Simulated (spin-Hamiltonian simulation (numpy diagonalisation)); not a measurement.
# Simulated EPR of a silicon-centred radical

The curve is the simulated first-derivative EPR signal of a silicon-centred radical in a powder at 9.3 GHz. The parameters are chosen ones, not those of a real sample.

Parameters: spin S = 1/2; g⊥ = 2.0048 and g∥ = 2.0013; A⊥(²⁹Si) = −221 MHz and A∥(²⁹Si) = −388 MHz for the 4.7 % of Si atoms that are ²⁹Si; line width 0.8 mT from peak to peak.

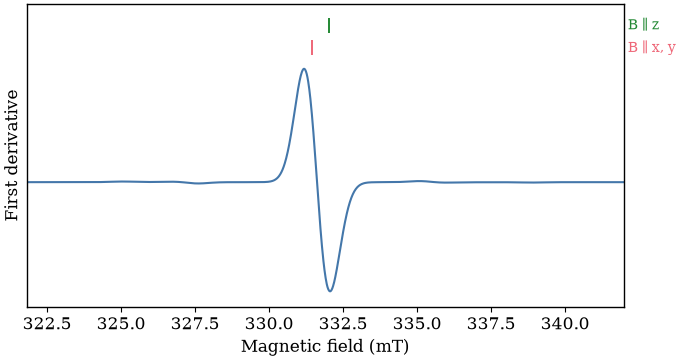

The marks above the curve show where single crystallites absorb with the field along the named axis, hyperfine splitting left out. The anisotropy of g shifts the field by 0.58 mT at most, less than the line width of 0.8 mT, so it isn't resolved. Only 4.7 % of Si atoms are ²⁹Si, so its hyperfine splitting of 7.9 to 14 mT shows in weak satellites beside a strong signal from atoms without a nuclear spin.
